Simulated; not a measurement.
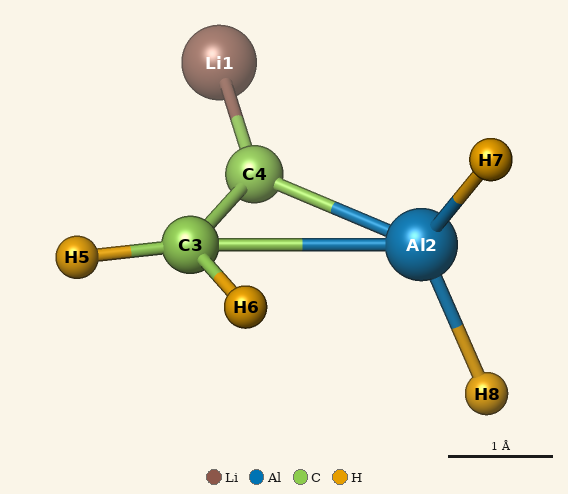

Orthographic view. Distant atoms are faded towards the background colour. Computed geometry: PBE-D4/def2-SVP optimisation. No frequency run is at hand to confirm it as a minimum.

Write a Z-matrix (Å, degrees) in the order of the atom numbers, with these reference atoms: 2 to 1; 3 to 2, 1; 4 to 3, 2, 1; 5 to 3, 4, 1; 6 to 3, 5, 4; 7 to 2, 4, 3; 8 to 2, 7, 6.

```
Li 
Al   1   3.597
C    2   2.226   1    58.9
C    3   1.354   2    61.3   1    -0.2
H    3   1.115   4   128.9   1     0.0
H    3   1.170   5   105.2   4  -179.9
H    2   1.611   4   121.0   3   -87.6
H    2   1.611   7   117.8   6  -105.9
```

The run behind this (8 atoms in its input) took 14 s of wall time on 2 threads of AMD EPYC 9B45. The host was shared, and the program was a development build.
